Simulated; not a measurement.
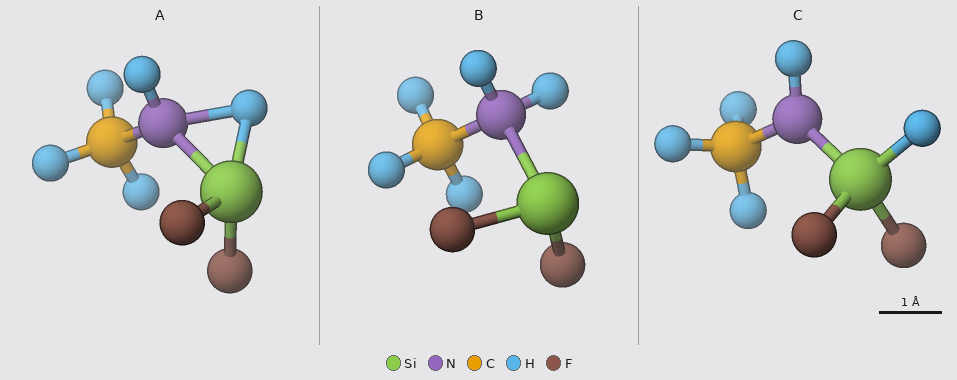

Three geometries of CH$_{5}$F$_{2}$NSi: a saddle point and the two minima that it joins, in shuffled order. A ball-and-stick model, seen from a free direction. Sticks join atoms that are closer than about 1.2 times the sum of their covalent radii (a little more with hydrogen).

Stationary points at PBE0-D4/def2-TZVP, single-point energies with wB97X-V, CAM-B3LYP-D4, BLYP-D4, wB97M-V (def2-TZVPP where no basis is named). The energies are electronic, without zero-point or thermal terms, and both ends are the minima reached downhill from the saddle, with any fragments still in contact.

Question: Which frame is the transition state, what reaction does it lead through, and what barrier is to be expected?

Answer: Frame A is the saddle point. From C over the saddle to B, a bond forms: H–N (2.59 → 1.41 → 1.02 Å). A bond breaks: H–Si (1.47 → 1.62 → 2.56 Å). Bonds that stay but change much: N–Si (1.68 → 1.83 → 2.08 Å). The saddle has one imaginary mode, 1483i cm⁻¹. With wB97X-V the barrier is 76.6 kcal/mol from C and 44.6 kcal/mol from B, and B lies 32.0 kcal/mol above C.

```
       level  barrier from C (kcal/mol)  barrier from B (kcal/mol)  B less C (kcal/mol)
     wB97X-V                       76.6                       44.6                 32.0
CAM-B3LYP-D4                       75.6                       44.1                 31.5
     BLYP-D4                       65.2                       38.8                 26.4
     wB97M-V                       74.2                       45.3                 28.9
```

Wall time of the runs with 10 atoms in the input: BLYP-D4/def2-TZVPP (3 runs), 1 to 1.1 s each; CAM-B3LYP-D4/def2-TZVPP (3 runs), 1.4 to 1.7 s each; wB97X-V/def2-TZVPP (3 runs), 3 to 3.3 s each; wB97M-V/def2-TZVPP (3 runs), 3.2 to 3.3 s each; PBE0-D4/def2-TZVP vibrational analysis (3 runs), 65 to 69 s each. They ran on 4 threads (processor not recorded). The times give a sense of scale, and aren't a controlled comparison. The program was a development build.
